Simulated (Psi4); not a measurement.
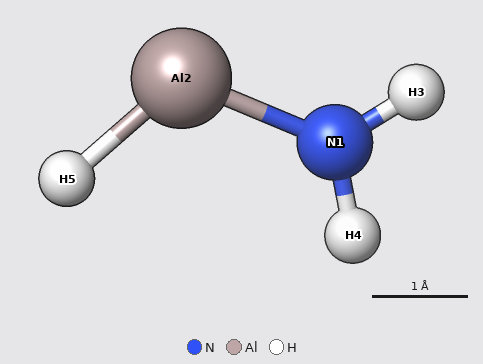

Fig. 1: The input geometry (ball-and-stick view, seen on its broad side; atoms are numbered from 1 in the order of the input). Sticks mark near contacts. Bond lengths as drawn: Al–H 1.60 Å, Al–N 1.77 Å and H–N 1.01 Å.

**Geometry relaxation of AlNH3**

- system: AlNH3, multiplicity 2, SMILES [NH2][AlH]
- method: PBE/6-31+G*, UKS, dispersion D3(BJ) (Psi4 1.11)

The geometry comes from this level: PBE0-D4/def2-TZVP.

The input (run.py)
```python
import numpy as np
from ase.calculators.psi4 import Psi4
from ase.io import read
from ase.optimize import BFGS

mol = read('alh3n.xyz')
calc = Psi4(atoms=mol, method='pbe-d3(bj)', basis='6-31+G*', memory='1600MB', num_threads=1, charge=0, multiplicity=2, label='alh3n', reference='uks')
mol.calc = calc

opt = BFGS(mol)
done = opt.run(fmax=0.05, steps=40)
print('converged:', done)
for s, p in zip(mol.symbols, mol.positions):
    print(f'{s:2s} {p[0]:12.6f} {p[1]:12.6f} {p[2]:12.6f}')
```

File alh3n.xyz
```
5
AlH3N
N     -0.116600    -0.660800     0.175100
Al     0.836600     0.833900     0.120800
H      0.148500    -1.505300     0.655500
H     -1.010300    -0.782800    -0.277400
H      0.191800     2.041400    -0.715400
```

Machine: 1 thread of Intel Xeon (Granite Rapids), 64 GiB of memory available, shared host.

Launch command:
```bash
python run.py
```

Log
```
gradient() will perform analytic gradient computation.

   => Loading Basis Set <=

    Name: 6-31+G*
    Role: ORBITAL
    Keyword: BASIS

   => PBE-D3(BJ): Empirical Dispersion <=

        s6 =       1.000000
        s8 =       0.787500
        a1 =       0.428900
        a2 =       4.440700

         ---------------------------------------------------------
                                   SCF
                              UKS Reference
                        1 Threads,   1525 MiB Core
         ---------------------------------------------------------

  ==> Geometry <==

    Molecular point group: c1
    Full point group: C1

    Geometry (in Angstrom), charge = 0, multiplicity = 2:

       Center              X                  Y                   Z               Mass
    ------------   -----------------  -----------------  -----------------  -----------------
         N           -0.593121662071    -0.970477044475     0.049685190424    14.003074004430
         AL           0.386746753982     0.547156736309     0.001310123268    26.981538530000
         H           -0.324491518288    -1.826655897720     0.536700067233     1.007825032230
         H           -1.499545773989    -1.090011230649    -0.410887004832     1.007825032230
         H           -0.288924628887     1.752309574454    -0.851231182110     1.007825032230

  Running in c1 symmetry.

  Rotational constants: A =      4.86894  B =      0.44243  C =      0.40558 [cm^-1]
  Rotational constants: A = 145967.21930  B =  13263.68676  C =  12158.84231 [MHz]
  Nuclear repulsion =   45.469085829576926

  Charge       = 0
  Multiplicity = 2
  Electrons    = 23
  Nalpha       = 12
  Nbeta        = 11

  ==> Algorithm <==

  SCF Algorithm Type is DF.
  DIIS enabled.
  MOM disabled.
  Fractional occupation disabled.
  Guess Type is SAD.
  Energy threshold   = 1.00e-08
  Density threshold  = 1.00e-08
  Integral threshold = 1.00e-12

  ==> Primary Basis <==

  Basis Set: 6-31+G*
    Blend: 6-31+G*
    Number of shells: 24
    Number of basis functions: 48
    Number of Cartesian functions: 48
    Spherical Harmonics?: false
    Max angular momentum: 2

  ==> DFT Potential <==

   => LibXC <=

    Version 7.1.2

   => Composite Functional: PBE-D3BJ2B <=

    PBE GGA Exchange-Correlation Functional

    Deriv               =              1
    GGA                 =           TRUE
    Meta                =          FALSE

    Exchange Hybrid     =          FALSE
    MP2 Hybrid          =          FALSE

   => Exchange Functionals <=

    1.0000     XC_GGA_X_PBE

   => Correlation Functionals <=

    1.0000     XC_GGA_C_PBE

   => LibXC Density Thresholds  <==

    XC_GGA_C_PBE:  1.00E-12
    XC_GGA_X_PBE:  1.00E-15

   => Molecular Quadrature <=

    Radial Scheme          =       TREUTLER
    Pruning Scheme         =           NONE
    Nuclear Scheme         =       TREUTLER

    Blocking Scheme        =         OCTREE
    BS radius alpha        =              1
    Pruning alpha          =              1
    Radial Points          =             75
    Spherical Points       =            302
    Total Points           =         110134
    Total Blocks           =            872
    Max Points             =            255
    Max Functions          =             48
    Weights Tolerance      =       1.00E-15

   => Loading Basis Set <=

    Name: (6-31+G* AUX)
    Role: JKFIT
    Keyword: DF_BASIS_SCF

  ==> Integral Setup <==

  DFHelper Memory: AOs need 0.007 GiB; user supplied 0.973 GiB.
  SCF_SUBTYPE=INCORE selected. In-core MEM_DF algorithm will be used.
  Using in-core AOs.

  ==> MemDFJK: Density-Fitted J/K Matrices <==

    J tasked:                   Yes
    K tasked:                    No
    wK tasked:                   No
    Memory [MiB]:               996
    Algorithm:                 Core
    Schwarz Cutoff:           1E-12
    Mask sparsity (%):       0.0868
    Fitting Condition:        1E-10

   => Auxiliary Basis Set <=

  Basis Set: (6-31+G* AUX)
    Blend: HEAVY-AUG-CC-PVDZ-JKFIT
    Number of shells: 95
    Number of basis functions: 326
    Number of Cartesian functions: 326
    Spherical Harmonics?: false
    Max angular momentum: 3

  Cached 100.0% of DFT collocation blocks in 0.144 [GiB].

  Minimum eigenvalue in the overlap matrix is 2.1657577005E-03.
  Reciprocal condition number of the overlap matrix is 3.0624795372E-04.
    Using symmetric orthogonalization.

  ==> Pre-Iterations <==

  SCF Guess: Superposition of Atomic Densities via on-the-fly atomic UHF (no occupation information).

   -------------------------
    Irrep   Nso     Nmo
   -------------------------
     A         48      48
   -------------------------
    Total      48      48
   -------------------------

  ==> Iterations <==

                           Total Energy        Delta E     RMS |[F,P]|

   @DF-UKS iter SAD:  -298.23935997011836   -2.98239e+02   0.00000e+00
   @DF-UKS iter   1:  -298.28860778523784   -4.92478e-02   2.07022e-02 DIIS/ADIIS
   @DF-UKS iter   2:  -295.48795125140475    2.80066e+00   3.91056e-02 DIIS/ADIIS
   @DF-UKS iter   3:  -298.71356430566539   -3.22561e+00   3.54397e-03 DIIS/ADIIS
   @DF-UKS iter   4:  -298.73506506662540   -2.15008e-02   2.05526e-03 DIIS/ADIIS
   @DF-UKS iter   5:  -298.74395724399483   -8.89218e-03   2.76980e-04 DIIS/ADIIS
   @DF-UKS iter   6:  -298.74407757139932   -1.20327e-04   9.90714e-05 DIIS
   @DF-UKS iter   7:  -298.74408865220352   -1.10808e-05   1.84866e-05 DIIS
   @DF-UKS iter   8:  -298.74408913070113   -4.78498e-07   4.04821e-06 DIIS
   @DF-UKS iter   9:  -298.74408916086259   -3.01615e-08   9.65741e-07 DIIS
   @DF-UKS iter  10:  -298.74408916335204   -2.48946e-09   3.70197e-07 DIIS
   @DF-UKS iter  11:  -298.74408916369475   -3.42709e-10   1.09022e-07 DIIS
   @DF-UKS iter  12:  -298.74408916372192   -2.71712e-11   1.44757e-08 DIIS
   @DF-UKS iter  13:  -298.74408916372232   -3.97904e-13   1.75671e-09 DIIS
  Energy and wave function converged.

  ==> Post-Iterations <==

   Electrons on quadrature grid:
      Nalpha   =   11.9999959288 ; deviation = -4.071e-06
      Nbeta    =   10.9999971757 ; deviation = -2.824e-06
      Ntotal   =   22.9999931045 ; deviation = -6.895e-06

   @Spin Contamination Metric:   2.527870624E-03
   @S^2 Expected:                7.500000000E-01
   @S^2 Observed:                7.525278706E-01
   @S   Expected:                5.000000000E-01
   @S   Observed:                5.000000000E-01

    Orbital Energies [Eh]
    ---------------------

    Alpha Occupied:

       1A    -55.401255     2A    -13.992595     3A     -3.937606
       4A     -2.543900     5A     -2.540649     6A     -2.537315
       7A     -0.751768     8A     -0.431305     9A     -0.388558
      10A     -0.295720    11A     -0.224291    12A     -0.170148

    Alpha Virtual:

      13A     -0.067700    14A     -0.025298    15A      0.012893
      16A      0.024649    17A      0.044324    18A      0.051462
      19A      0.073974    20A      0.091275    21A      0.094371
      22A      0.124234    23A      0.166818    24A      0.188120
      25A      0.225181    26A      0.260016    27A      0.283634
      28A      0.285050    29A      0.339284    30A      0.416601
      31A      0.473900    32A      0.490217    33A      0.557080
      34A      0.696838    35A      0.854948    36A      0.870269
      37A      0.921297    38A      0.979030    39A      0.989418
      40A      1.036426    41A      1.218815    42A      1.613175
      43A      1.762691    44A      2.015633    45A      2.086676
      46A      2.233191    47A      2.343195    48A      3.696762

    Beta Occupied:

       1A    -55.399376     2A    -13.992067     3A     -3.934601
       4A     -2.541301     5A     -2.535335     6A     -2.535187
       7A     -0.750886     8A     -0.429847     9A     -0.380416
      10A     -0.283076    11A     -0.223434

    Beta Virtual:

      12A     -0.108627    13A     -0.043869    14A     -0.016559
      15A      0.025179    16A      0.042123    17A      0.054364
      18A      0.069624    19A      0.087246    20A      0.102805
      21A      0.105001    22A      0.128673    23A      0.171486
      24A      0.204122    25A      0.230598    26A      0.272303
      27A      0.299165    28A      0.318467    29A      0.354492
      30A      0.451866    31A      0.497989    32A      0.521160
      33A      0.581815    34A      0.711677    35A      0.863410
      36A      0.870872    37A      0.923951    38A      0.981698
      39A      0.996733    40A      1.057140    41A      1.221238
      42A      1.612961    43A      1.764822    44A      2.032348
      45A      2.089230    46A      2.238209    47A      2.345943
      48A      3.698041

    Final Occupation by Irrep:
              A
    DOCC [    11 ]
    SOCC [     1 ]
    NA   [    12 ]
    NB   [    11 ]

  @DF-UKS Final Energy:  -298.74408916372232

   => Energetics <=

    Nuclear Repulsion Energy =             45.4690858295769260
    One-Electron Energy =                -503.4310530892612405
    Two-Electron Energy =                 185.6195672646551600
    DFT Exchange-Correlation Energy =     -26.3994419027730700
    Empirical Dispersion Energy =          -0.0022472659201406
    VV10 Nonlocal Energy =                  0.0000000000000000
    Total Energy =                       -298.7440891637223217

  UHF NO Occupations:
  HONO-2 :   10  A 1.9995411
  HONO-1 :   11  A 1.9992598
  HONO-0 :   12  A 1.0000000
  LUNO+0 :   13  A 0.0007402
  LUNO+1 :   14  A 0.0004589
  LUNO+2 :   15  A 0.0000596
  LUNO+3 :   16  A 0.0000033

Computation Completed

Properties will be evaluated at   0.000000,   0.000000,   0.000000 [a0]

Properties computed using the SCF density matrix

 Multipole Moments:

 ------------------------------------------------------------------------------------
     Multipole            Electronic (a.u.)      Nuclear  (a.u.)        Total (a.u.)
 ------------------------------------------------------------------------------------

 L = 1.  Multiply by 2.5417464519 to convert [e a0] to [Debye]
 Dipole X            :          2.2324031           -2.3377911           -0.1053880
 Dipole Y            :          1.2129411           -1.5961747           -0.3832336
 Dipole Z            :          0.7730386           -0.6814167            0.0916219
 Magnitude           :                                                    0.4078838

 ------------------------------------------------------------------------------------

	total time  =          3 seconds =       0.05 minutes

         ------------------------------------------------------------
                                   SCF GRAD
         ------------------------------------------------------------

  ==> Geometry <==

    Molecular point group: c1
    Full point group: C1

    Geometry (in Angstrom), charge = 0, multiplicity = 2:

       Center              X                  Y                   Z               Mass
    ------------   -----------------  -----------------  -----------------  -----------------
         N           -0.593121662071    -0.970477044475     0.049685190424    14.003074004430
         AL           0.386746753982     0.547156736309     0.001310123268    26.981538530000
         H           -0.324491518288    -1.826655897720     0.536700067233     1.007825032230
         H           -1.499545773989    -1.090011230649    -0.410887004832     1.007825032230
         H           -0.288924628887     1.752309574454    -0.851231182110     1.007825032230

  Nuclear repulsion =   45.469085829576926

  ==> Basis Set <==

  Basis Set: 6-31+G*
    Blend: 6-31+G*
    Number of shells: 24
    Number of basis functions: 48
    Number of Cartesian functions: 48
    Spherical Harmonics?: false
    Max angular momentum: 2

  ==> DFJKGrad: Density-Fitted SCF Gradients <==

    Gradient:                    1
    J tasked:                  Yes
    K tasked:                   No
    wK tasked:                  No
    Integrals threads:           1
    Memory [MiB]:             1144
    Schwarz Cutoff:          1E-12
    Fitting Condition:       1E-10

   => Auxiliary Basis Set <=

  Basis Set: (6-31+G* AUX)
    Blend: HEAVY-AUG-CC-PVDZ-JKFIT
    Number of shells: 95
    Number of basis functions: 326
    Number of Cartesian functions: 326
    Spherical Harmonics?: false
    Max angular momentum: 3

  ==> DFT Potential <==

   => LibXC <=

    Version 7.1.2

   => Composite Functional: PBE-D3BJ2B <=

    PBE GGA Exchange-Correlation Functional

    Deriv               =              1
    GGA                 =           TRUE
    Meta                =          FALSE

    Exchange Hybrid     =          FALSE
    MP2 Hybrid          =          FALSE

   => Exchange Functionals <=

    1.0000     XC_GGA_X_PBE

   => Correlation Functionals <=

    1.0000     XC_GGA_C_PBE

   => LibXC Density Thresholds  <==

    XC_GGA_C_PBE:  1.00E-12
    XC_GGA_X_PBE:  1.00E-15

   => Molecular Quadrature <=

    Radial Scheme          =       TREUTLER
    Pruning Scheme         =           NONE
    Nuclear Scheme         =       TREUTLER

    Blocking Scheme        =         OCTREE
    BS radius alpha        =              1
    Pruning alpha          =              1
    Radial Points          =             75
    Spherical Points       =            302
    Total Points           =         110134
    Total Blocks           =            872
    Max Points             =            255
    Max Functions          =             48
    Weights Tolerance      =       1.00E-15

  -Total Gradient:
     Atom            X                  Y                   Z
    ------   -----------------  -----------------  -----------------
       1       -0.000266364728     0.000253105421    -0.000245218075
       2        0.000421832349    -0.000485820846     0.000428697544
       3        0.000487398781     0.000319511792     0.000144070256
       4       -0.000388282958     0.000035572342    -0.000231380264
       5       -0.000277730772    -0.000125613844    -0.000107879574

	total time  =          1 seconds =       0.02 minutes
```

Standard output
```
Step     Time          Energy          fmax
BFGS:    0 00:32:08    -8129.216598        0.750544
BFGS:    1 00:32:11    -8129.231937        0.479775
BFGS:    2 00:32:14    -8129.239753        0.134108
BFGS:    3 00:32:17    -8129.240215        0.089921
BFGS:    4 00:32:20    -8129.240630        0.050678
BFGS:    5 00:32:24    -8129.240733        0.039756
converged: True
N     -0.119222    -0.667659     0.176307
Al     0.860646     0.849975     0.127932
H      0.149408    -1.523838     0.663322
H     -1.025646    -0.787193    -0.284265
H      0.184975     2.055127    -0.724609
```

Trajectory as extended XYZ (Å, eV, eV/Å), 6 frames, from step=0 to step=5
```
5
Properties=species:S:1:pos:R:3:forces:R:3 step=0 energy=-8129.21666
N    -0.1166   -0.6608    0.1751   -0.0361  -0.0570   0.0022
Al    0.8366    0.8339    0.1208    0.5445   0.5055   0.1060
H     0.1485   -1.5053    0.6555    0.1664  -0.5276   0.3008
H    -1.0103   -0.7828   -0.2774   -0.5688  -0.0764  -0.2885
H     0.1918    2.0414   -0.7154   -0.1048   0.1553  -0.1197
5
Properties=species:S:1:pos:R:3:forces:R:3 step=1 energy=-8129.23200
N    -0.1216   -0.6656    0.1742   -0.1115  -0.1913   0.0126
Al    0.8399    0.8371    0.1214    0.3695   0.2918   0.0921
H     0.1464   -1.5169    0.6589    0.0491  -0.2107   0.1105
H    -1.0229   -0.7879   -0.2824   -0.2184  -0.0368  -0.1078
H     0.1859    2.0396   -0.7180   -0.0874   0.1471  -0.1067
5
Properties=species:S:1:pos:R:3:forces:R:3 step=2 energy=-8129.23982
N    -0.1312   -0.6756    0.1727    0.0320   0.0336   0.0045
Al    0.8460    0.8429    0.1225    0.0522  -0.0588   0.0523
H     0.1421   -1.5287    0.6611   -0.0445  -0.0488  -0.0055
H    -1.0371   -0.7934   -0.2883    0.0070  -0.0324   0.0167
H     0.1767    2.0402   -0.7233   -0.0455   0.1066  -0.0674
5
Properties=species:S:1:pos:R:3:forces:R:3 step=3 energy=-8129.24028
N    -0.1320   -0.6754    0.1722    0.0177  -0.0083   0.0130
Al    0.8466    0.8428    0.1229    0.0218  -0.0365   0.0265
H     0.1404   -1.5300    0.6607   -0.0517  -0.0089  -0.0253
H    -1.0388   -0.7939   -0.2890    0.0383  -0.0210   0.0297
H     0.1747    2.0422   -0.7253   -0.0249   0.0748  -0.0433
5
Properties=species:S:1:pos:R:3:forces:R:3 step=4 energy=-8129.24070
N    -0.1328   -0.6752    0.1717    0.0061  -0.0155   0.0093
Al    0.8473    0.8426    0.1234   -0.0171   0.0090  -0.0132
H     0.1373   -1.5309    0.6593   -0.0376  -0.0088  -0.0174
H    -1.0397   -0.7944   -0.2893    0.0428  -0.0062   0.0264
H     0.1720    2.0462   -0.7283    0.0069   0.0218  -0.0046
5
Properties=species:S:1:pos:R:3:forces:R:3 step=5 energy=-8129.24080
N    -0.1326   -0.6751    0.1717    0.0137  -0.0130   0.0126
Al    0.8472    0.8425    0.1234   -0.0217   0.0250  -0.0220
H     0.1360   -1.5313    0.6588   -0.0251  -0.0164  -0.0074
H    -1.0391   -0.7947   -0.2888    0.0200  -0.0018   0.0119
H     0.1716    2.0477   -0.7292    0.0143   0.0065   0.0056
```

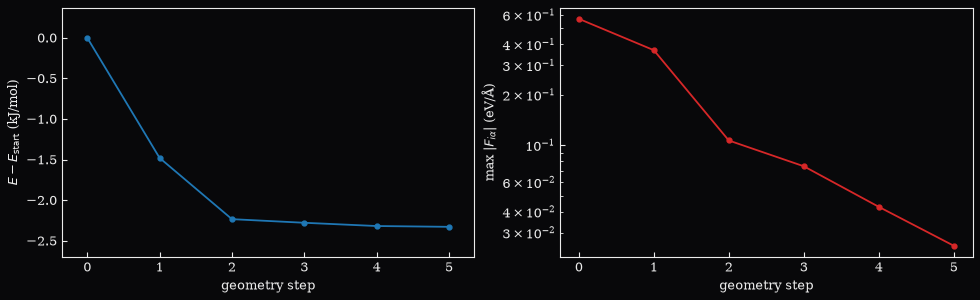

Fig. 2: Progress of the relaxation, step by step (steps are counted from 0).

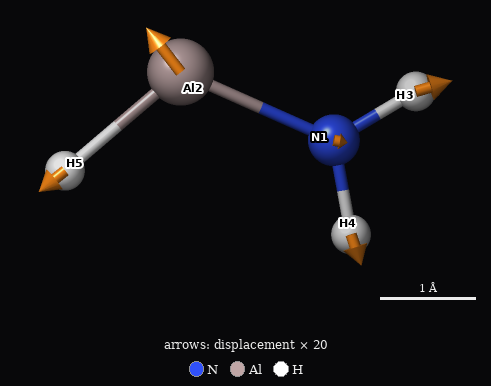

Fig. 3: The starting structure with the displacements as orange arrows, magnified 20 times (ball-and-stick view, seen at a tilt). The two geometries are laid on each other by the best rigid fit. Al2 moves most after the best rigid fit: 0.030 Å. Largest moves by element: Al 0.030 Å, H 0.020 Å, N 0.007 Å. Among the contacts that change: N1–Al2 1.774 → 1.807 Å, Al2–H5 1.604 → 1.623 Å, N1–H3 1.007 → 1.021 Å. The energy falls by 2.33 kJ/mol in 5 geometry steps. The largest force component goes from 0.57 to 0.025 eV/Å. (Atoms are counted from 1 in the order of the input.)

Key numbers

| quantity | value |
| --- | --- |
| outcome | converged |
| total energy | −298.744089 hartree |
| dispersion energy | −0.002247 hartree |
| basis functions | 48 |
| ⟨S²⟩ | 0.753 |
| dipole moment | 1.04 D |
| wall time | 22 s |
| peak memory | 0.45 GiB |
